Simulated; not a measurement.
# Calculations on CH₇FGe

## 1. Relaxation

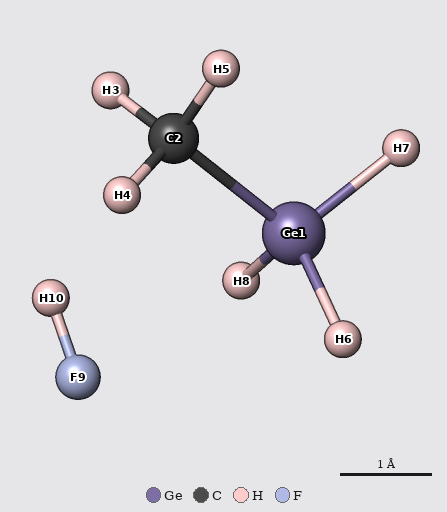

CH7FGe, before the relaxation. A ball-and-stick model, seen at a tilt.

The run was meant to prepare an end point of a later path (reaction) calculation, from a guessed geometry; whether the relaxed structure still is that end point isn't judged here.

Computed with RKS B3LYP/def2-SVP.

The input:
```yaml
crystal:
  periodic: [false, false, false]
  atoms:
    - { symbol: Ge, position_ang: [-0.049046, 0.185698, 0.128723] }
    - { symbol: C, position_ang: [-0.004085, 0.139698, 2.095175] }
    - { symbol: H, position_ang: [-0.910182, -0.332349, 2.509304] }
    - { symbol: H, position_ang: [0.888215, -0.377599, 2.474183] }
    - { symbol: H, position_ang: [0.024244, 1.170078, 2.479542] }
    - { symbol: H, position_ang: [1.374771, 0.251224, -0.45155] }
    - { symbol: H, position_ang: [-0.808805, 1.466049, -0.299475] }
    - { symbol: H, position_ang: [-0.813485, -1.018707, -0.45164] }
    - { symbol: F, position_ang: [1.076829, -2.320233, 1.019153] }
    - { symbol: H, position_ang: [0.467744, -2.083759, 1.673784] }
basis:
  gaussian: { orbitals: def2-SVP }
hamiltonian:
  xc: b3lyp
relax:
  f_tol: 0.03
  max_steps: 50
```

Command:
```bash
dft run input.yaml --threads 2 --pin off --max-ram 3072MiB --backend cpu --events-out ev --progress --plain --runs-dir out
```

Question: Predict the outcome.

Answer: H10 moves most after the best rigid fit: 1.04 Å. By element the largest moves are H 1.04 Å, F 0.37 Å, C 0.23 Å, Ge 0.12 Å. Some distances before and after: Ge1–H8 1.540 → 1.559 Å, F9–H10 0.925 → 0.931 Å, Ge1–H7 1.549 → 1.543 Å, Ge1–C2 1.968 → 1.962 Å. Bond angles that change, for instance: C2–Ge1–H7 107.9° → 112.3°, Ge1–C2–H4 112.0° → 108.3°, H6–Ge1–H8 110.5° → 107.5°. Among other motions, groups turn about Ge1–C2 by about 35°. Over 20 accepted moves (28 points after the start) the energy falls by 3.45 kcal/mol. The largest force component goes from 0.31 to 0.0082 eV/Å. The line search rejected the trial steps at points 2, 5, 8, 12, 17, 21, 24, 27 of the run, counted from 0.

Final geometry:

```xyz
10

Ge   -0.0693    0.2170    0.2455
C    -0.0538    0.3343    2.2039
H    -1.0786    0.2850    2.6009
H     0.5266   -0.5131    2.5953
H     0.4087    1.2765    2.5322
H     1.3374    0.4170   -0.3487
H    -1.0467    1.2264   -0.3927
H    -0.5590   -1.2019   -0.1762
F     1.2533   -2.5634    1.2380
H     0.5277   -2.3977    0.6790
```

The end point in the same view:

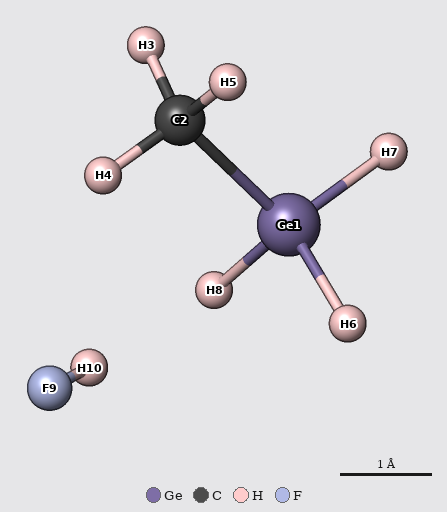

## 2. Relaxation

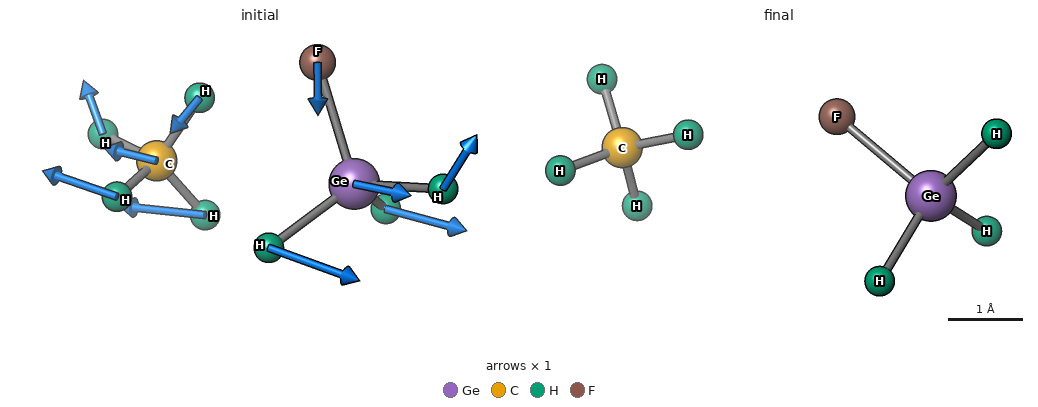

The structure of CH7FGe before (left) and after (right) a relaxation, at one scale. The blue arrows give the displacements, at their true length.

Style: ball-and-stick. Shown at a tilt.

The run was meant to prepare an end point of a later path (reaction) calculation, from a guessed geometry; whether the relaxed structure still is that end point isn't judged here.

Method: RKS B3LYP/def2-SVP.

The input:
```yaml
crystal:
  periodic: [false, false, false]
  atoms:
    - { symbol: Ge, position_ang: [-0.061666, -0.453438, -0.45721] }
    - { symbol: C, position_ang: [0.295101, -0.059373, 2.673794] }
    - { symbol: H, position_ang: [-0.797052, 0.029976, 2.755394] }
    - { symbol: H, position_ang: [0.729681, -0.085238, 3.683875] }
    - { symbol: H, position_ang: [0.691643, 0.818611, 2.145623] }
    - { symbol: H, position_ang: [1.166868, 0.461321, -0.340023] }
    - { symbol: H, position_ang: [-1.309939, 0.102994, 0.240513] }
    - { symbol: H, position_ang: [-0.364506, -0.784116, -1.933077] }
    - { symbol: F, position_ang: [0.340926, -1.960218, 0.26532] }
    - { symbol: H, position_ang: [0.555144, -0.990419, 2.14299] }
basis:
  gaussian: { orbitals: def2-SVP }
hamiltonian:
  xc: b3lyp
relax:
  f_tol: 0.03
  max_steps: 50
```

Command:
```bash
dft run input.yaml --threads 2 --pin off --max-ram 3072MiB --backend cpu --events-out ev --progress --plain --runs-dir out
```

What changed between the two?

Answer. The largest move after the best rigid fit is that of H7, 1.48 Å. Largest moves by element: H 1.48 Å, Ge 0.91 Å, C 0.85 Å, F 0.75 Å. Some distances before and after: Ge1–F9 1.719 → 1.757 Å, Ge1–H7 1.534 → 1.539 Å. The energy falls by 4.13 kcal/mol in 19 accepted moves (21 points after the start). The largest force component goes from 1.1 to 0.0046 eV/Å. The line search rejected the trial steps at points 5, 14 of the run, counted from 0. The forces were under the threshold at step 4 (counted from 0), but the run went on from there.

## 3. Path

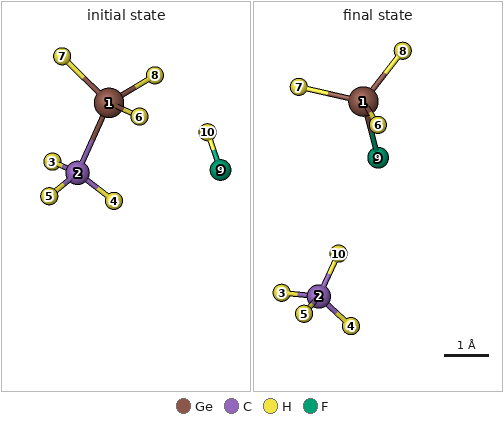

The two relaxed end points of a path for CH7FGe. Style: ball-and-stick. Shown at a tilt.

Level of theory: RKS B3LYP/def2-SVP.

Set-up: 7 movable images; climbing image; force threshold 0.05 eV/Å; iteration limit 60.

Start:
```xyz
10

Ge   -0.0742    0.2021    0.2381
C    -0.0458    0.3533    2.1939
H    -1.0682    0.3125    2.5984
H     0.5358   -0.4880    2.5963
H     0.4201    1.3004    2.5029
H     1.3289    0.3895   -0.3686
H    -1.0543    1.2017   -0.4113
H    -0.5687   -1.2231   -0.1557
F     1.2508   -2.5628    1.2702
H     0.5218   -2.4056    0.7131
```

End:
```xyz
10

Ge    0.0786   -0.5204   -1.3753
C     0.1682   -0.0246    3.5273
H    -0.8629    0.1451    3.8704
H     0.6690   -0.7210    4.2154
H     0.7109    0.9322    3.5218
H     1.3999    0.2500   -1.5416
H    -1.1481    0.4082   -1.3904
H    -0.0528   -1.6768   -2.3818
F     0.1272   -1.2613    0.2169
H     0.1562   -0.4513    2.5147
```

Predict the minimum-energy path and its barrier.

The highest point, image 3, lies 40.9 kcal/mol above the start and 61.3 kcal/mol above the end; the end is at −20.4 kcal/mol relative to the start. Breaking: F9–H10 (0.93 → 1.22 at the top → 2.44 Å), Ge1–C2 (1.96 → 2.33 at the top → 4.93 Å). Forming: C2–H10 (3.18 → 1.33 at the top → 1.10 Å), Ge1–F9 (3.23 → 2.09 at the top → 1.76 Å). The band converged in 19 iterations. The largest component of the band force went from 38 to 0.04 eV/Å. The climbing image converged on the top of the path. Its vibrational analysis gives one imaginary mode (1159i cm⁻¹), as a transition state must have.

Energies of the converged images:

```tsv
image	path (Å)	E (kcal/mol)
0	0.00	0.0
1	0.96	1.9
2	1.92	8.8
3	2.88	40.9
4	3.94	-2.1
5	5.00	-18.5
6	6.07	-20.1
7	7.13	-20.3
8	8.19	-20.4
```

The geometry at the top of the path:

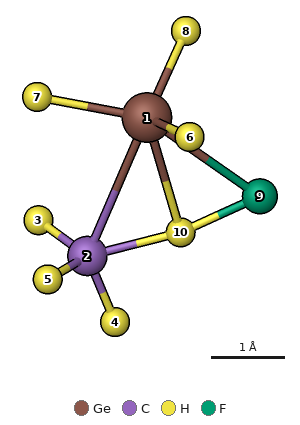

The run took 4.2 min on 2 threads of Arm Neoverse V2 (shared host), peak memory 0.21 GiB.
